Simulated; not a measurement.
# Simulated STM of Nb(321), part 2 of 3

What would an STM show on Nb(321) at several biases?

Plane-wave DFT, PBE-D3(BJ), built-in PAW (the session's first sound run).

So far, work function, upper face (eV): step 2 (relaxation) 4.03.

### Step 3. Band densities for the images

This step: plane-wave DFT, PBE-D3(BJ), built-in PAW; Tersoff-Hamann images.

In the Tersoff-Hamann model the current follows the density of the states between the Fermi level and the bias, at the tip's place. That density is a faint tail, so the mesh is dense, empty bands are added and converged tightly, and narrow windows give the spectrum.

Contents of input.yaml:

```yaml
crystal:
  lattice:
    - [2.85788383, 0.0, 0.0]
    - [-0.95262794, 7.12881477, 0.0]
    - [0.0, 0.0, 25.8196209831]
  atoms:
    - { symbol: Nb, position: [0.64285714, 0.92857143, 0.3292070014] }
    - { symbol: Nb, position: [0.85714286, 0.57142857, 0.3633656011] }
    - { symbol: Nb, position: [0.07142857, 0.21428571, 0.3975242008] }
    - { symbol: Nb, position: [0.2920194316, 0.8574794604, 0.4267138112] }
    - { symbol: Nb, position: [0.4987498235, 0.5000784314, 0.4617985587] }
    - { symbol: Nb, position: [0.7225990665, 0.1408392841, 0.4961954828] }
    - { symbol: Nb, position: [0.9504958903, 0.7901771116, 0.5295259095] }
    - { symbol: Nb, position: [0.1572768467, 0.4328344428, 0.561285343] }
    - { symbol: Nb, position: [0.3829931459, 0.0722984662, 0.5972684282] }
    - { symbol: Nb, position: [0.5967254427, 0.7125991982, 0.6293944148] }
    - { symbol: Nb, position: [0.8110596739, 0.3721308547, 0.6555387761] }
kpoints:
  mp_grid: { grid: [22, 10, 1] }
hamiltonian:
  xc: pbe
  dispersion: d3bj
scf:
  occupations: { method: fermi_dirac, width: 0.05 }
  convergence: { dr2_threshold: 1.0e-09 }
  n_extra_bands: 23
efield:
  axis: 3
  dipole_correction: true
  ramp_position: 0.97
  ramp_width: 0.06
output:
  band_densities:
    - { e_range: [-0.2, 0] }
    - { e_range: [-0.7, 0] }
    - { e_range: [-1.5, 0] }
    - { e_range: [0, 0.2] }
    - { e_range: [0, 0.7] }
    - { e_range: [0, 1.5] }
    - { e_range: [-2.0, -1.8] }
    - { e_range: [-1.8, -1.6] }
    - { e_range: [-1.6, -1.4] }
    - { e_range: [-1.4, -1.2] }
    - { e_range: [-1.2, -1.0] }
    - { e_range: [-1.0, -0.8] }
    - { e_range: [-0.8, -0.6] }
    - { e_range: [-0.6, -0.4] }
    - { e_range: [-0.4, -0.2] }
    - { e_range: [0.2, 0.4] }
    - { e_range: [0.4, 0.6] }
    - { e_range: [0.6, 0.8] }
    - { e_range: [0.8, 1.0] }
    - { e_range: [1.0, 1.2] }
    - { e_range: [1.2, 1.4] }
    - { e_range: [1.4, 1.6] }
    - { e_range: [1.6, 1.8] }
    - { e_range: [1.8, 2.0] }
  band_residual_tolerance: 0.0001
  dos: { projected: true, e_range: [-5, 4] }
  write_potential: true
  write_density: true
  volumetric_format: npy
```

Started as:

```bash
dft run input.yaml --threads 4 --pin off --max-ram 6144MiB --backend cpu --events-out ev --progress --plain --runs-dir out
```

Numbers of over 12 decimals in the logs are rounded to 6 here.

What it wrote:

```text
[...]
Crystal: 11 atoms, lattice volume = 526.032 Å³
Basis set: ecut = 420 eV, 10283 PW (Γ)
Bands: 95, of which v1, the nominal top of the filled ones, is band 72 counted from 1 (71 counted from 0)
Symmetry: 1 space group operations
[...]
k-points: 112 of 220 (time reversal used)
[...]
SCF iter   1: F=—  HF=-50075.504072 eV  |F-HF|=—  |Δ(HF+E_count)|=         —  Δρ=8.68e-3  dr2=7.22e0  ethr=1.77e-3  p=-0.020 e·Å  D=-6.80e-3 V/Å  ΔV_dip=0.18 eV  dr2_dipole=2.47e-3  V_vac-E_F(+/−)=4.51/4.33 eV  ⟨swp⟩=8.4  Hψ=48002  notcnv=0  defer=458
[...]
SCF iter  11: F=-50075.294971 eV  HF=-50075.294971 eV  |F-HF|=2.04e-10  |Δ(HF+E_count)|=  5.46e-10  Δρ=9.53e-8  dr2=1.26e-10  ethr=1.00e-12  p=-0.018 e·Å  D=-6.28e-3 V/Å  ΔV_dip=0.16 eV  dr2_dipole=1.30e-14  V_vac-E_F(+/−)=4.03/3.87 eV  ⟨swp⟩=19.6  Hψ=42587  notcnv=0
SCF 1 converged in 11 iterations: F = -50075.294971 eV  dr2 = 1.26e-10
[...]
NSCF: frozen V_eff on 7 k-points
efield: sawtooth ramp at fractional position 0.9700 (kept from the solve that this one continues, or follows in the run), width 0.0600; the density the first Hamiltonian is built on has a dipole p = -0.018 e·Å; the dipole correction subtracts the counter field D = -6.28e-3 V/Å, which shifts the + side's vacuum level by +0.16 eV against the − side's; the planar-averaged density in the ramp window peaks in size at 6.2e-7 e/Å³
[...]
SCF converged after 11 iterations
Free energy (F): -50075.294971 eV
[...]
Internal energy: -50075.170082 eV  (E = F + TS)
E sigma→0 (E₀):  -50075.232526 eV
Entropy (-TS):   -0.124890 eV (-11.354 meV/atom)
Fermi energy:    4.371150 eV
Dipole field:    D = -0.006285 V/Å  (p = -0.018270 e·Å, saw-weighted, corrected)
Work function:   Φ+ = 4.0339 eV   Φ− = 3.8716 eV
[...]
--- Band table (eV; the first three rows and the last of 112) ---
  k-point 0: bands = [... 68 lower, 4.1915, 4.3018, 4.3296, 4.4674, 4.5041, 4.5777, 4.7544, 4.9682, ... 19 higher]
  k-point 1: bands = [... 68 lower, 4.1063, 4.2645, 4.3362, 4.4952, 4.5645, 4.6110, 4.6920, 4.8674, ... 19 higher]
  k-point 2: bands = [... 68 lower, 3.9952, 4.2476, 4.3329, 4.4780, 4.5593, 4.6143, 4.6819, 4.8720, ... 19 higher]
  k-point 111: bands = [... 68 lower, 4.0654, 4.2071, 4.5122, 4.5955, 4.9659, 5.1198, 5.5649, 5.6623, ... 19 higher]
--- Band densities, each state counted as filled ---
  window                                       electrons  max residual (eV)  cut levels
  e_range: [-0.2, 0]                            3.081818             3.5e-6           0
  e_range: [-0.7, 0]                           11.563636             3.5e-6           0
  e_range: [-1.5, 0]                           24.827273             3.5e-6           0
  e_range: [0, 0.2]                             3.063636             1.9e-5           0
  e_range: [0, 0.7]                             8.209091             3.4e-5           0
  e_range: [0, 1.5]                            15.818182             3.5e-5           0
  e_range: [-2, -1.8]                           1.700000             3.0e-6           0
  e_range: [-1.8, -1.6]                         4.009091             3.0e-6           0
  e_range: [-1.6, -1.4]                         4.600000             3.0e-6           0
  e_range: [-1.4, -1.2]                         3.409091             3.1e-6           0
  e_range: [-1.2, -1]                           3.354545             3.1e-6           0
  e_range: [-1, -0.8]                           2.600000             3.1e-6           0
  e_range: [-0.8, -0.6]                         3.245455             3.1e-6           0
  e_range: [-0.6, -0.4]                         3.336364             3.0e-6           0
  e_range: [-0.4, -0.2]                         3.472727             3.1e-6           0
  e_range: [0.2, 0.4]                           2.172727             2.1e-5           0
  e_range: [0.4, 0.6]                           2.036364             3.2e-5           0
  e_range: [0.6, 0.8]                           1.972727             3.4e-5           0
  e_range: [0.8, 1]                             1.727273             3.5e-5           0
  e_range: [1, 1.2]                             1.836364             3.3e-5           0
  e_range: [1.2, 1.4]                           2.045455             3.5e-5           0
  e_range: [1.4, 1.6]                           1.963636             3.4e-5           0
  e_range: [1.6, 1.8]                           1.990909             3.7e-5           0
  e_range: [1.8, 2]                             2.390909             3.5e-5           0
```

Wall time 3 min (4 threads of Intel Xeon Platinum 8375C at 2.90GHz (Ice Lake), shared host); peak memory 5.4 GiB.

The column dr2 measures how far the density is from self-consistency, as an energy; F and HF (Harris–Foulkes) agree once it is small.

This step gave:

* energy at zero smearing: -50075.2325 eV
* work function, upper face: 4.034 eV
* work function, lower face: 3.872 eV
* dipole along the normal: -0.01827 e·Å
* decay constant at -0.2 V: 1.034 Å⁻¹
* decay constant at -0.7 V: 1.061 Å⁻¹
* decay constant at -1.5 V: 1.094 Å⁻¹
* decay constant at +0.2 V: 1.035 Å⁻¹
* decay constant at +0.7 V: 1.004 Å⁻¹
* decay constant at +1.5 V: 0.9320 Å⁻¹
* step between the vacuum levels: 0.1623 eV

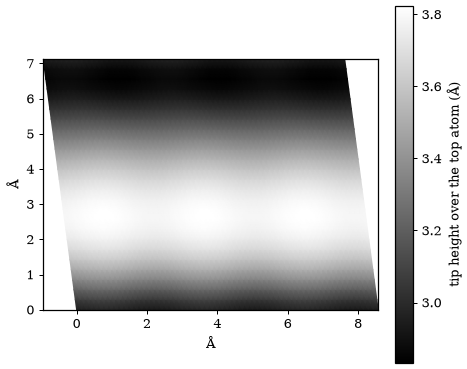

Tip height over the top atom over a1 and a2. Constant current at the density 6.631e-05 e/Å^3, sample bias +0.2 V. The cell is repeated, with its origin at the lower left corner.

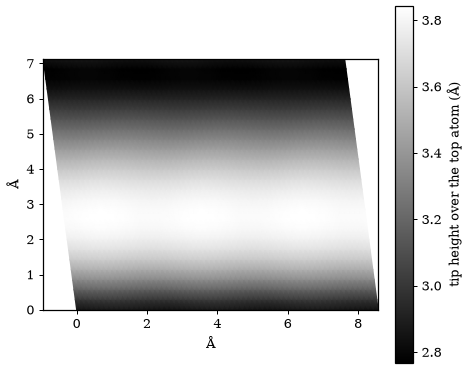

Tip height over the top atom over a1 and a2. Constant current at the density 7.616e-04 e/Å^3, sample bias +1.5 V. The cell is repeated, with its origin at the lower left corner.

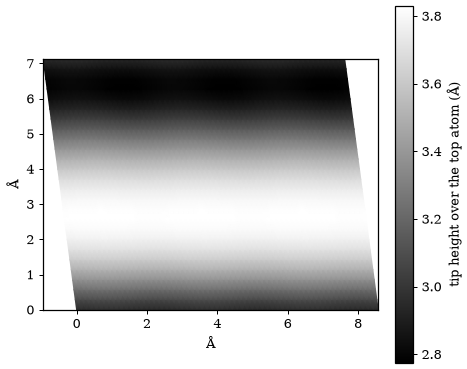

Tip height over the top atom over a1 and a2. Constant current at the density 7.109e-05 e/Å^3, sample bias -0.2 V. The cell is repeated, with its origin at the lower left corner.

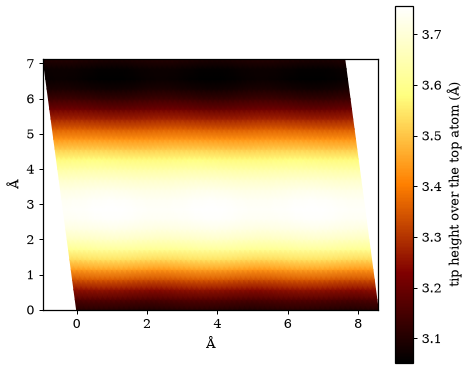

Tip height over the top atom over a1 and a2. Constant current at the density 2.621e-04 e/Å^3, sample bias -1.5 V. The cell is repeated, with its origin at the lower left corner.

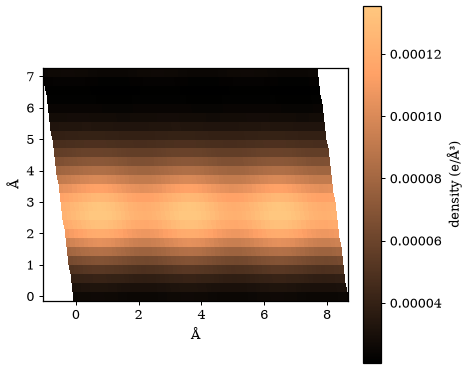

Density over a1 and a2. Constant height 3.5 Å over the top atom, sample bias +0.2 V. The cell is repeated, with its origin at the lower left corner.

The local density of states 4 A over the top atom by energy, zero at the Fermi level; values in e/(Å³ eV):

```
energy (eV)  mean over the cell  over Nb (atom 11)
      -1.90              4.3e-6             7.6e-6
      -1.70              1.2e-5             1.7e-5
      -1.50              1.6e-5             1.9e-5
      -1.30              2.6e-5             2.8e-5
      -1.10              3.1e-5             2.7e-5
      -0.90              2.9e-5             3.4e-5
      -0.70              6.1e-5             1.0e-4
      -0.50              7.9e-5             1.4e-4
      -0.30              8.0e-5             1.4e-4
      -0.10              1.3e-4             2.4e-4
       0.10              1.2e-4             2.1e-4
       0.30              1.2e-4             2.0e-4
       0.50              1.6e-4             2.7e-4
       0.70              1.8e-4             3.0e-4
       0.90              1.9e-4             3.1e-4
       1.10              2.7e-4             4.9e-4
       1.30              3.2e-4             6.1e-4
       1.50              3.4e-4             6.7e-4
       1.70              2.3e-4             4.4e-4
       1.90              4.5e-4             8.5e-4
```

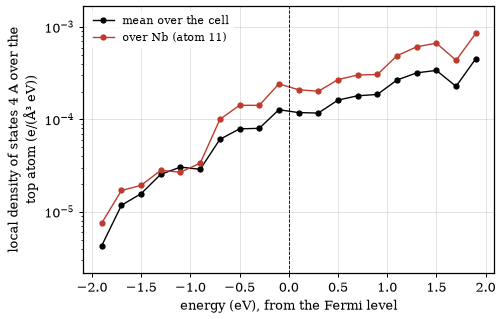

Local density of states 4 A over the top atom against energy.

States from 0 to 1.5 eV. The planar mean of the window's density by height over the top atom:

```
height over the top atom (Å)  planar mean of the window's density (e/Å³)
                        1.50                                      0.0226
                        1.75                                      0.0157
                        2.00                                      0.0106
                        2.25                                     0.00701
                        2.50                                     0.00456
                        2.75                                     0.00294
                        3.00                                     0.00189
                        3.25                                     0.00120
                        3.50                                      7.6e-4
                        3.75                                      4.8e-4
                        4.00                                      3.0e-4
                        4.25                                      1.9e-4
                        4.50                                      1.2e-4
                        4.75                                      7.3e-5
                        5.00                                      4.5e-5
                        5.25                                      2.8e-5
                        5.50                                      1.7e-5
                        5.75                                      1.1e-5
                        6.00                                      6.7e-6
                        6.25                                      4.1e-6
                        6.50                                      2.6e-6
                        6.75                                      1.6e-6
                        7.00                                      1.0e-6
```

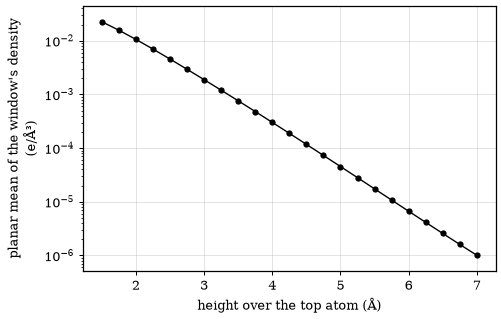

Planar mean of the window's density against height over the top atom.

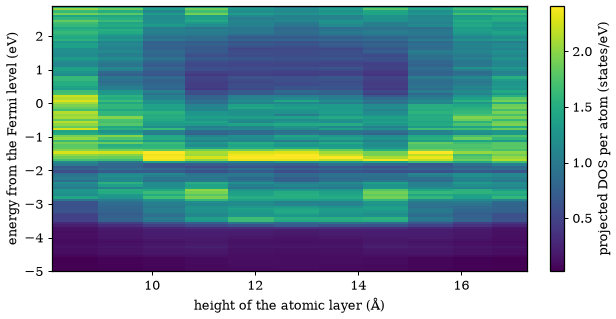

Projected DOS per atom over height of the atomic layer and energy from the Fermi level. Layers: Nb Nb Nb Nb Nb Nb Nb Nb Nb Nb Nb from below.

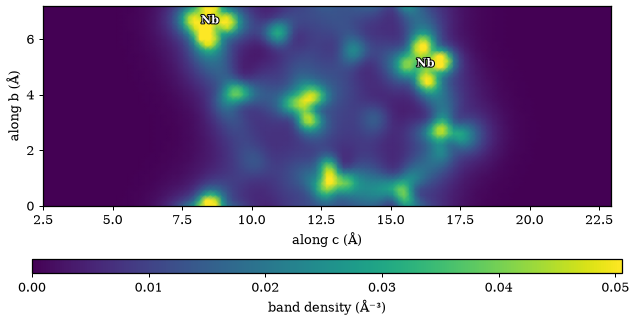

Band density in the cb plane at fractional x = 0.597, with atoms of Nb within 0.2 Å of it. The far vacuum is left out of the map.

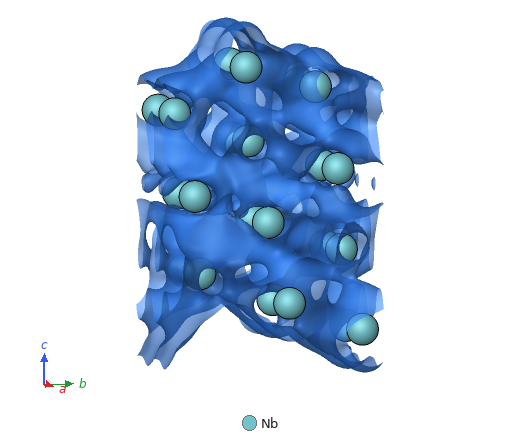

Surface of band density = 0.011 Å⁻³, which holds about 70 % of the integral of its size. 2×1×1 cells are drawn.

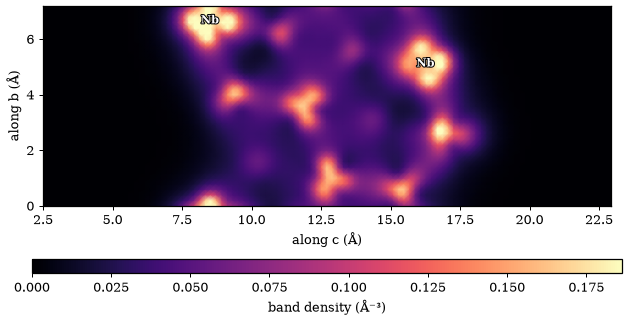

Band density in the cb plane at fractional x = 0.597, with atoms of Nb within 0.2 Å of it. The far vacuum is left out of the map.

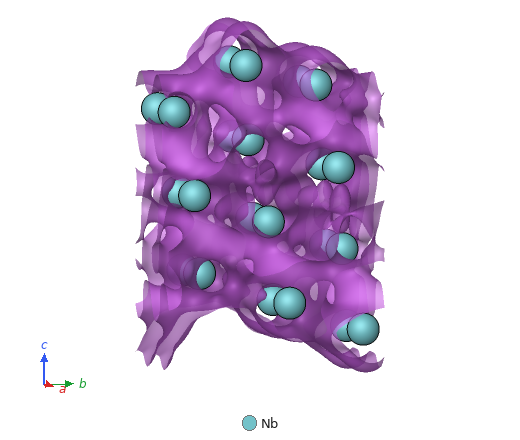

Surface of band density = 0.042 Å⁻³, which holds about 70 % of the integral of its size. 2×1×1 cells are drawn.

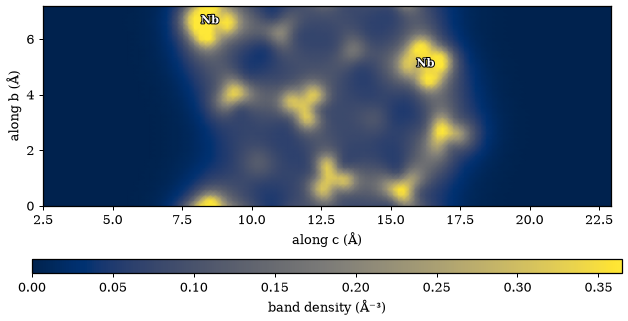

Band density in the cb plane at fractional x = 0.597, with atoms of Nb within 0.2 Å of it. The far vacuum is left out of the map.

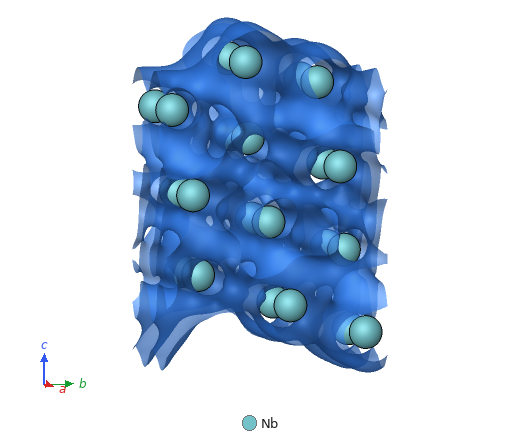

Surface of band density = 0.089 Å⁻³, which holds about 70 % of the integral of its size. 2×1×1 cells are drawn.

By hand: a state at energy E under a flat barrier decays with κ = 0.512 √(barrier in eV) Å⁻¹. For the window at +0.2 V the mean barrier is 4.03 − (+0.10) = 3.93 eV, so κ = 1.02 Å⁻¹ for states at the zone centre; the fit gives 1.04 Å⁻¹. The two agree.

Over the biases and setpoints the corrugation runs from 0.71 to 1.1 Å.

### Step 4. Another functional: hamiltonian.xc = "lda"

This step: plane-wave DFT, LDA, built-in PAW; Tersoff-Hamann images, but for the change named below.

The geometry is kept and the functional is LDA; other changes against the main runs: but for the change named below files and no dispersion term, which doesn't act on the electrons.

input.yaml, the sections that differ from step 3:

```yaml
hamiltonian:
  xc: lda
output:
  band_densities: [{ e_range: [-0.7, 0] }, { e_range: [0, 0.7] }]
  write_potential: true
  write_density: true
  volumetric_format: npy
# crystal, kpoints, scf, efield: as in step 3
```

What it wrote:

```text
[...]
Crystal: 11 atoms, lattice volume = 526.032 Å³
Basis set: ecut = 420 eV, 10283 PW (Γ)
Bands: 95, of which v1, the nominal top of the filled ones, is band 72 counted from 1 (71 counted from 0)
Symmetry: 1 space group operations
[...]
k-points: 112 of 220 (time reversal used)
[...]
SCF iter   1: F=—  HF=-48861.802818 eV  |F-HF|=—  |Δ(HF+E_count)|=         —  Δρ=9.64e-3  dr2=7.62e0  ethr=1.77e-3  p=-0.020 e·Å  D=-6.80e-3 V/Å  ΔV_dip=0.18 eV  dr2_dipole=1.22e-3  V_vac-E_F(+/−)=4.79/4.61 eV  ⟨swp⟩=8.4  Hψ=48796  notcnv=0  defer=462
[...]
SCF iter  11: F=-48861.573820 eV  HF=-48861.573820 eV  |F-HF|=3.57e-10  |Δ(HF+E_count)|=  3.42e-10  Δρ=9.08e-8  dr2=1.59e-10  ethr=1.00e-12  p=-0.018 e·Å  D=-6.18e-3 V/Å  ΔV_dip=0.16 eV  dr2_dipole=1.99e-12  V_vac-E_F(+/−)=4.30/4.14 eV  ⟨swp⟩=15.7  Hψ=36802  notcnv=0
SCF 1 converged in 11 iterations: F = -48861.573820 eV  dr2 = 1.59e-10
[...]
SCF converged after 11 iterations
Free energy (F): -48861.573820 eV
[...]
Internal energy: -48861.448310 eV  (E = F + TS)
E sigma→0 (E₀):  -48861.511065 eV
Entropy (-TS):   -0.125510 eV (-11.410 meV/atom)
Fermi energy:    4.099615 eV
Dipole field:    D = -0.006185 V/Å  (p = -0.017981 e·Å, saw-weighted, corrected)
Work function:   Φ+ = 4.3012 eV   Φ− = 4.1415 eV
[...]
--- Band table (eV; the first three rows and the last of 112) ---
  k-point 0: bands = [... 68 lower, 3.9255, 4.0388, 4.0597, 4.1918, 4.2223, 4.3037, 4.4854, 4.7043, ... 19 higher]
  k-point 1: bands = [... 68 lower, 3.8350, 4.0018, 4.0665, 4.2125, 4.2861, 4.3371, 4.4210, 4.6040, ... 19 higher]
  k-point 2: bands = [... 68 lower, 3.7166, 3.9782, 4.0604, 4.2003, 4.2829, 4.3401, 4.4110, 4.6013, ... 19 higher]
  k-point 111: bands = [... 68 lower, 3.8011, 3.9469, 4.2424, 4.3291, 4.6923, 4.8504, 5.2938, 5.3866, ... 19 higher]
--- Band densities, each state counted as filled ---
  window                                       electrons  max residual (eV)  cut levels
  e_range: [-0.7, 0]                           11.527273             5.8e-6           0
  e_range: [0, 0.7]                             8.236364             5.0e-4           0
```

Run time: 2.4 min. Hardware: 4 threads; peak memory 5.4 GiB.

This step gave:

```yaml
energy_at_zero_smearing: -48861.5111 eV
work_function_upper_face: 4.301 eV
work_function_lower_face: 4.141 eV
dipole_along_the_normal: -0.01798 e·Å
decay_constant_at_minus_0p7_v: 1.106 Å⁻¹
decay_constant_at_plus_0p7_v: 1.052 Å⁻¹
step_between_the_vacuum_levels: 0.1597 eV
```

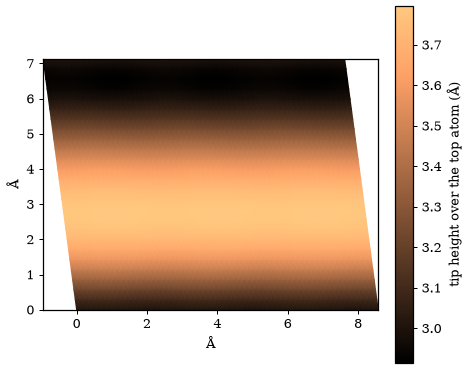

Tip height over the top atom over a1 and a2. Constant current at the density 1.747e-04 e/Å^3, sample bias -0.7 V. The cell is repeated, with its origin at the lower left corner.

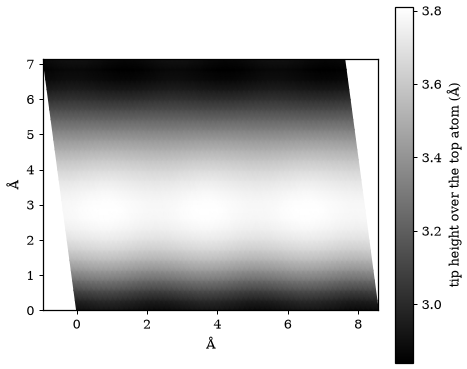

Tip height over the top atom over a1 and a2. Constant current at the density 2.337e-04 e/Å^3, sample bias +0.7 V. The cell is repeated, with its origin at the lower left corner.

The work function comes to 4.30 eV, +0.27 eV from the first level.

(Continued in part 3 of 3.)

[Logs are printed without paths, hosts, clocks, repeated set-up lines and the standing remarks that a program may print on its own settings, such as how far it seeks lower states.]

[Hosts, paths, dates, database ids (printed as entryN), source tags and the programs' standing remarks are cut or masked in the printed files.]
